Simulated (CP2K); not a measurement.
# Core excitations of 4-mercaptopyridine at the C K edge

4-mercaptopyridine (C₅H₅NS) as a free molecule: its C 1s excitations, computed by linear-response time-dependent DFT in CP2K (PBE with 45 % exact exchange, aug-cc-pVDZ basis) at a relaxed geometry; the core level is corrected by the GW2X method. Each line is drawn as a Gaussian of 0.4 eV full width. Dashed lines mark the ionisation thresholds.

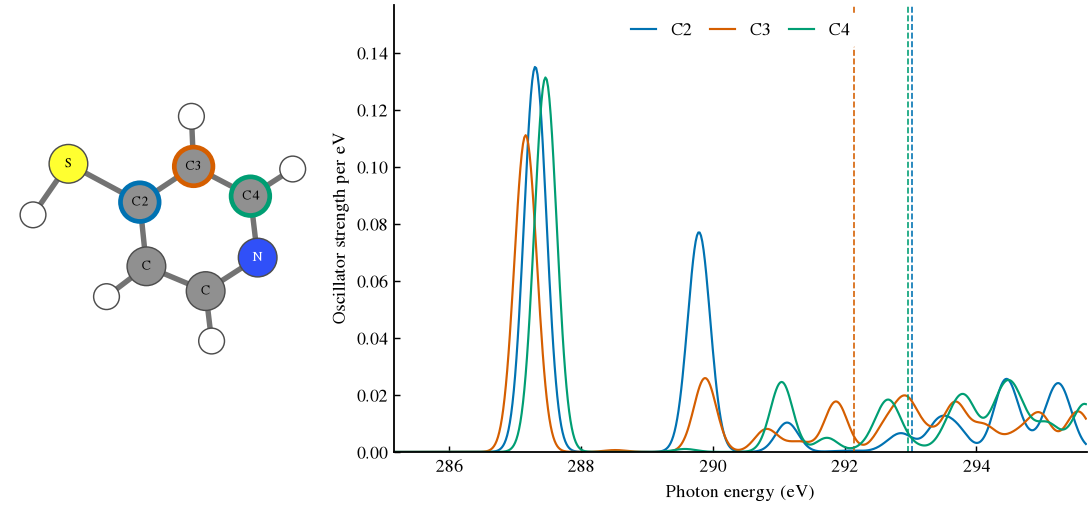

The first maxima lie at 287.2 eV for C3 (bonded to two C and H), 287.3 eV for C2 (bonded to two C and S) and 287.5 eV for C4 (bonded to C, N and H). The levels of C4 and C2 are the deepest, with ionisation energies near 293.0 eV, against 292.1 eV for C3. C3 and C4 stand for several atoms each with the same bonds; the curves are for one atom. Against measured spectra such C 1s lines come out up to 2.5 eV too high, by how much varies from molecule to molecule. Vibrations aren't included. Above the threshold the continuum is cut into single lines by the finite basis, so their positions mean little.

Run time: 51 s on 2 threads of Arm Neoverse V1, shared host (CP2K, core-level spectrum, PBEh(45%), all-electron, C5H5NS, 12 atoms, basis aug-cc-pVDZ).
